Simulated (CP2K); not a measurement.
**triplet CH2Se at 3 levels**

Wanted: a comparison of 3 runs (UBLYP-D3(BJ)/DZVP-MOLOPT-SR-GTH, UPBE/DZVP-MOLOPT-SR-GTH, UPBE/def2-TZVPP) of triplet CH2Se. 

The calculation is run with CP2K 2026.2.

## Step 1: The structure to begin with

CH2Se: 4 atoms, total charge 0, spin state triplet. As SMILES of the parent species, `C=[Se]`. Geometry: relaxed at PBE0-D4/def2-TZVP. That shape belongs to the parent species and isn't relaxed for this state.

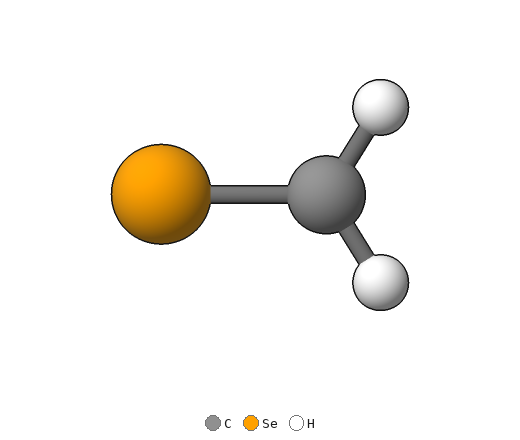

The structure, seen from a chosen angle (carbon grey, selenium orange, hydrogen white).

## Step 2: The energy at UBLYP-D3(BJ)/DZVP-MOLOPT-SR-GTH (core potential) (run 1)

qs.inp reads:

```
&FORCE_EVAL
  METHOD QUICKSTEP
  &DFT
    BASIS_SET_FILE_NAME BASIS_MOLOPT
    POTENTIAL_FILE_NAME GTH_POTENTIALS
    CHARGE 0
    MULTIPLICITY 3
    LSD T
    # Quickstep
    &QS
      METHOD GPW
      EPS_DEFAULT 1.0E-10
    &END QS
    # plane-wave cutoff in Ry
    &MGRID
      CUTOFF 400
      REL_CUTOFF 50
      NGRIDS 4
    &END MGRID
    # isolated system
    &POISSON
      PERIODIC NONE
      POISSON_SOLVER MULTIPOLE
    &END POISSON
    # self-consistent field
    &SCF
      SCF_GUESS ATOMIC
      EPS_SCF 1.0E-06
      MAX_SCF 50
      &OT ON
        MINIMIZER DIIS
        PRECONDITIONER FULL_ALL
      &END OT
      &OUTER_SCF
        EPS_SCF 1.0E-06
        MAX_SCF 10
      &END OUTER_SCF
    &END SCF
    # functional
    &XC
      &XC_FUNCTIONAL BLYP
      &END XC_FUNCTIONAL
      &VDW_POTENTIAL
        POTENTIAL_TYPE PAIR_POTENTIAL
        &PAIR_POTENTIAL
          TYPE DFTD3(BJ)
          PARAMETER_FILE_NAME dftd3.dat
          REFERENCE_FUNCTIONAL BLYP
          R_CUTOFF 15
        &END PAIR_POTENTIAL
      &END VDW_POTENTIAL
    &END XC
    # extra output
    &PRINT
      &MOMENTS
        PERIODIC F
        REFERENCE COM
        MAX_MOMENT 1
      &END MOMENTS
      &MO_CUBES
        NLUMO 5
        NHOMO -1
        WRITE_CUBE F
      &END MO_CUBES
      &HIRSHFELD OFF
      &END HIRSHFELD
    &END PRINT
  &END DFT
  &SUBSYS
    # box in angstrom
    &CELL
      ABC [angstrom] 9.1 8.8 8.3
      PERIODIC NONE
    &END CELL
    &COORD
      C     -0.129440    -0.027430    -0.068180
      Se     1.384110     0.293380     0.729180
      H     -0.586530    -1.013730    -0.053570
      H     -0.668140     0.747780    -0.607410
    &END COORD
    &TOPOLOGY
      &CENTER_COORDINATES
      &END CENTER_COORDINATES
    &END TOPOLOGY
    &KIND C
      BASIS_SET DZVP-MOLOPT-SR-GTH-q4
      POTENTIAL GTH-BLYP-q4
    &END KIND
    &KIND Se
      BASIS_SET DZVP-MOLOPT-SR-GTH-q6
      POTENTIAL GTH-BLYP-q6
    &END KIND
    &KIND H
      BASIS_SET DZVP-MOLOPT-SR-GTH-q1
      POTENTIAL GTH-BLYP-q1
    &END KIND
  &END SUBSYS
&END FORCE_EVAL

&GLOBAL
  PROJECT_NAME qs
  RUN_TYPE ENERGY
  PRINT_LEVEL MEDIUM
&END GLOBAL
```

Run with:

```bash
$ OMP_NUM_THREADS=1 cp2k.psmp qs.inp > qs.out
```

What it wrote:

```text
CP2K| version string:                                       CP2K version 2026.2
[...]
 GLOBAL| Method name                                                        CP2K
[...]
 GLOBAL| Run type                                                         ENERGY
[...]
 DFT| Spin unrestricted (spin-polarized) Kohn-Sham calculation               UKS
 DFT| Multiplicity                                                             3
[...]
 DFT| Charge                                                                   0
[...]
 FUNCTIONAL| BECKE88:
 FUNCTIONAL| LYP:
[...]
 QS| Method:                                                                 GPW
[...]
 QS| Density cutoff [a.u.]:                                                200.0
[...]
 QS| Relative density cutoff [a.u.]:                                        25.0
[...]
                             - Atoms:                                          4
[...]
                             - Spherical basis functions:                     36
[...]
 Number of electrons:                                                          7
[...]
     1 OT DIIS     0.15E+00    1.0     0.12475080       -15.0415005674 -1.50E+01
[...]
    24 OT DIIS     0.15E+00    1.1     0.00000062       -16.1255935380 -1.66E-10
  *** SCF run converged in    24 steps ***
[...]
  Overlap energy of the core charge distribution:               0.00000121598906
  Self energy of the core charge distribution:                -36.08451051245577
  Core Hamiltonian energy:                                      9.71168652206385
  Hartree energy:                                              14.68361701080396
  Exchange-correlation energy:                                 -4.43183808805342
  Dispersion energy:                                           -0.00454968636497
  Total energy:                                               -16.12559353801729
[...]
                     Mulliken Population Analysis
 #  Atom  Element  Kind  Atomic population (alpha,beta) Net charge  Spin moment
       1     C        1         2.466015     1.710762    -0.176777     0.755253
       2     Se       2         3.541535     2.369080     0.089385     1.172454
       3     H        3         0.496288     0.460149     0.043563     0.036138
       4     H        3         0.496163     0.460008     0.043829     0.036154
 # Total charge and spin        7.000000     5.000000    -0.000000     2.000000
[...]
  Dipole moment [Debye]
    X= -0.1231292E+00 Y= -0.2522575E-01 Z= -0.6555126E-01  Total=      0.1417537
[...]
 HOMO - LUMO gap [eV] :    1.468426
 ENERGY| Total FORCE_EVAL ( QS ) energy [hartree]            -16.125593538017291
[...]
```

Run time: 27 s. Hardware: 1 thread of Arm Neoverse V2, shared host; peak memory 0.76 GiB.

## Step 3: A single-point energy at UPBE/DZVP-MOLOPT-SR-GTH (core potential) (run 2)

run.inp reads:

```
&GLOBAL
   PROJECT_NAME run
   RUN_TYPE ENERGY
   PRINT_LEVEL MEDIUM
&END

&FORCE_EVAL
   METHOD QS
   &DFT
      BASIS_SET_FILE_NAME BASIS_MOLOPT
      POTENTIAL_FILE_NAME GTH_POTENTIALS
      CHARGE 0
      MULTIPLICITY 3
      UKS T
      &QS
         METHOD GPW
         EPS_DEFAULT 1.0E-10
      &END
      &MGRID
         CUTOFF 400
         REL_CUTOFF 50
         NGRIDS 4
      &END
      &POISSON
         PERIODIC NONE
         POISSON_SOLVER MULTIPOLE
      &END
      &SCF
         SCF_GUESS ATOMIC
         EPS_SCF 1.0E-06
         MAX_SCF 40
         &OT ON
            MINIMIZER DIIS
            PRECONDITIONER FULL_ALL
         &END
         &OUTER_SCF
            EPS_SCF 1.0E-06
            MAX_SCF 8
         &END
      &END
      &XC
         &XC_FUNCTIONAL PBE
         &END
      &END
      &PRINT
         &MOMENTS
            PERIODIC F
            REFERENCE COM
            MAX_MOMENT 1
         &END
         &MO_CUBES
            NLUMO 3
            NHOMO -1
            WRITE_CUBE F
         &END
         &HIRSHFELD OFF
         &END
      &END
   &END
   &SUBSYS
      &CELL
         ABC [angstrom] 9.1 8.8 8.3
         PERIODIC NONE
      &END
      &COORD
         C     -0.129440    -0.027430    -0.068180
         Se     1.384110     0.293380     0.729180
         H     -0.586530    -1.013730    -0.053570
         H     -0.668140     0.747780    -0.607410
      &END
      &TOPOLOGY
         &CENTER_COORDINATES
         &END
      &END
      &KIND C
         BASIS_SET DZVP-MOLOPT-SR-GTH-q4
         POTENTIAL GTH-PBE-q4
      &END
      &KIND Se
         BASIS_SET DZVP-MOLOPT-SR-GTH-q6
         POTENTIAL GTH-PBE-q6
      &END
      &KIND H
         BASIS_SET DZVP-MOLOPT-SR-GTH-q1
         POTENTIAL GTH-PBE-q1
      &END
   &END
&END
```

Run with:

```bash
$ OMP_NUM_THREADS=1 cp2k.psmp run.inp > run.out
```

What it wrote:

```text
CP2K| version string:                                       CP2K version 2026.2
[...]
 GLOBAL| Method name                                                        CP2K
[...]
 GLOBAL| Run type                                                         ENERGY
[...]
 DFT| Spin unrestricted (spin-polarized) Kohn-Sham calculation               UKS
 DFT| Multiplicity                                                             3
[...]
 DFT| Charge                                                                   0
[...]
 FUNCTIONAL| PBE:
 QS| Method:                                                                 GPW
[...]
 QS| Density cutoff [a.u.]:                                                200.0
[...]
 QS| Relative density cutoff [a.u.]:                                        25.0
[...]
                             - Atoms:                                          4
[...]
                             - Spherical basis functions:                     36
[...]
 Number of electrons:                                                          7
[...]
     1 OT DIIS     0.15E+00    1.1     0.12581428       -15.0806310506 -1.51E+01
[...]
    24 OT DIIS     0.15E+00    1.2     0.00000099       -16.1793012586 -1.15E-10
  *** SCF run converged in    24 steps ***
[...]
  Overlap energy of the core charge distribution:               0.00000123884391
  Self energy of the core charge distribution:                -36.06852938148363
  Core Hamiltonian energy:                                      9.66852156799201
  Hartree energy:                                              14.70668071953574
  Exchange-correlation energy:                                 -4.48597540344581
  Total energy:                                               -16.17930125855777
[...]
                     Mulliken Population Analysis
 #  Atom  Element  Kind  Atomic population (alpha,beta) Net charge  Spin moment
       1     C        1         2.478870     1.728305    -0.207175     0.750565
       2     Se       2         3.543645     2.363258     0.093097     1.180387
       3     H        3         0.488806     0.454280     0.056914     0.034525
       4     H        3         0.488679     0.454157     0.057164     0.034522
 # Total charge and spin        7.000000     5.000000     0.000000     2.000000
[...]
  Dipole moment [Debye]
    X= -0.1550066E+00 Y= -0.3213333E-01 Z= -0.8214941E-01  Total=      0.1783484
[...]
 HOMO - LUMO gap [eV] :    1.552301
 ENERGY| Total FORCE_EVAL ( QS ) energy [hartree]            -16.179301258557768
[...]
```

It took 30 s on 1 thread of Arm Neoverse V2, shared host; peak memory 0.72 GiB.

## Step 4: A single-point energy at UPBE/def2-TZVPP (run 3)

molecule.xyz reads:

```xyz
4

C     -0.129440    -0.027430    -0.068180
Se     1.384110     0.293380     0.729180
H     -0.586530    -1.013730    -0.053570
H     -0.668140     0.747780    -0.607410
```

job.inp reads:

```
&GLOBAL
  PROJECT_NAME job
  RUN_TYPE ENERGY
  PRINT_LEVEL MEDIUM
&END GLOBAL

&FORCE_EVAL
  METHOD Quickstep
  &DFT
    BASIS_SET_FILE_NAME ./def2_tzvpp.basis
    POTENTIAL_FILE_NAME POTENTIAL
    MULTIPLICITY 3
    UNRESTRICTED_KOHN_SHAM T
    # Quickstep
    &QS
      METHOD GAPW
      EPS_DEFAULT 1.0E-10
    &END QS
    &MGRID
      CUTOFF 280
      REL_CUTOFF 50
      NGRIDS 4
    &END MGRID
    # no periodic images
    &POISSON
      PERIODIC NONE
      POISSON_SOLVER MULTIPOLE
    &END POISSON
    # self-consistent field
    &SCF
      SCF_GUESS ATOMIC
      EPS_SCF 1.0E-06
      MAX_SCF 30
      &OT
        MINIMIZER DIIS
        PRECONDITIONER FULL_ALL
      &END OT
      &OUTER_SCF
        EPS_SCF 1.0E-06
        MAX_SCF 5
      &END OUTER_SCF
    &END SCF
    &XC
      &XC_FUNCTIONAL
        &GGA_X_PBE
        &END GGA_X_PBE
        &GGA_C_PBE
        &END GGA_C_PBE
      &END XC_FUNCTIONAL
    &END XC
    # extra output
    &PRINT
      &MOMENTS
        PERIODIC F
        REFERENCE COM
        MAX_MOMENT 1
      &END MOMENTS
      &MO_CUBES
        NLUMO 1
        NHOMO -1
        WRITE_CUBE F
      &END MO_CUBES
      &LOWDIN ON
      &END LOWDIN
      &HIRSHFELD OFF
      &END HIRSHFELD
    &END PRINT
  &END DFT
  &SUBSYS
    &CELL
      ABC 9.1 8.8 8.3
      PERIODIC NONE
    &END CELL
    &TOPOLOGY
      COORD_FILE_NAME molecule.xyz
      COORD_FILE_FORMAT XYZ
      &CENTER_COORDINATES
      &END CENTER_COORDINATES
    &END TOPOLOGY
    &KIND C
      BASIS_SET def2-TZVPP
      POTENTIAL ALL
      LEBEDEV_GRID 194
      RADIAL_GRID 100
    &END KIND
    &KIND Se
      BASIS_SET def2-TZVPP
      POTENTIAL ALL
      LEBEDEV_GRID 194
      RADIAL_GRID 100
    &END KIND
    &KIND H
      BASIS_SET def2-TZVPP
      POTENTIAL ALL
      LEBEDEV_GRID 194
      RADIAL_GRID 100
    &END KIND
  &END SUBSYS
&END FORCE_EVAL
```

Run with:

```bash
$ OMP_NUM_THREADS=1 cp2k.psmp -i job.inp > job.out 2>&1
```

What it wrote:

```text
CP2K| version string:                                       CP2K version 2026.2
[...]
 GLOBAL| Method name                                                        CP2K
[...]
 GLOBAL| Run type                                                         ENERGY
[...]
 DFT| Spin unrestricted (spin-polarized) Kohn-Sham calculation               UKS
 DFT| Multiplicity                                                             3
[...]
 DFT| Charge                                                                   0
[...]
 FUNCTIONAL| GGA_X_PBE:
[...]
 FUNCTIONAL| GGA_C_PBE:
[...]
 QS| Method:                                                                GAPW
[...]
 QS| Density cutoff [a.u.]:                                                140.0
[...]
 QS| Relative density cutoff [a.u.]:                                        25.0
[...]
                             - Atoms:                                          4
[...]
                             - Spherical basis functions:                    107
[...]
 Number of electrons:                                                         22
[...]
     1 OT DIIS     0.15E+00    1.5     0.35782272     -2344.3600452567 -2.34E+03
[...]
    14 OT DIIS     0.15E+00    1.5     0.00000069     -2440.3657913985 -2.44E-09
  *** SCF run converged in    14 steps ***
[...]
  Overlap energy of the core charge distribution:               0.00000820965498
  Self energy of the core charge distribution:               -671.34855589091387
  Core Hamiltonian energy:                                  -1948.31745541195892
  Hartree energy:                                             125.48006406447760
  Exchange-correlation energy:                                -16.06680360718347
[...]
                     Mulliken Population Analysis
 #  Atom  Element  Kind  Atomic population (alpha,beta) Net charge  Spin moment
       1     C        1         3.532323     2.791316    -0.323639     0.741007
       2     Se       2        17.565590    16.326897     0.107513     1.238694
       3     H        3         0.451268     0.441126     0.107606     0.010142
       4     H        3         0.450819     0.440661     0.108520     0.010158
 # Total charge and spin       22.000000    20.000000    -0.000000     2.000000
[...]
  Dipole moment [Debye]
    X= -0.3312906E+00 Y= -0.6970625E-01 Z= -0.1743415E+00  Total=      0.3807983
[...]
 WARNING : did not converge in ot_eigensolver
 number of iterations          299  exceeded maximum
 current gradient / target gradient   2.1436915739638426E-004  /    1.0000000000000001E-005
[...]
 HOMO - LUMO gap [eV] :    1.578978
 ENERGY| Total FORCE_EVAL ( QS ) energy [hartree]          -2440.365791398474357
[...]
```

Run time: 71 s. Hardware: 1 thread of Arm Neoverse V2, shared host; peak memory 0.58 GiB.

## Step 5: The series

```csv
run,level,core potential,iteration cap,energy (Eh),dipole moment (D),HOMO energy (eV),⟨S²⟩,wall time
1,UBLYP-D3(BJ)/DZVP-MOLOPT-SR-GTH (core potential),GTH-BLYP,50,-16.125594,0.14,-3.41,2.005,27 s
2,UPBE/DZVP-MOLOPT-SR-GTH (core potential),GTH-PBE,40,-16.179301,0.18,-3.59,2.004,30 s
3,UPBE/def2-TZVPP,none,30,-2440.365791,0.38,-3.81,2.004,71 s
```

## Step 6: Summary of results

```
                                 quantity           value
                      run 3: total energy  -2440.36579 Eh
                     run 3: dipole moment          0.38 D
run 3: HOMO energy (highest over α and β)        -3.81 eV
                              run 3: ⟨S²⟩           2.004
```

What this shows: The dipole moment (its size) runs from 0.14 D (UBLYP-D3(BJ)/DZVP-MOLOPT-SR-GTH) to 0.38 D (UPBE/def2-TZVPP). The two ends differ in method and basis and core potential. Totals of different functionals can't be ranked against each other. Some runs of one species differ in core potentials or relativity; totals across that change don't compare. All runs together took 2.1 min, the longest 71 s.
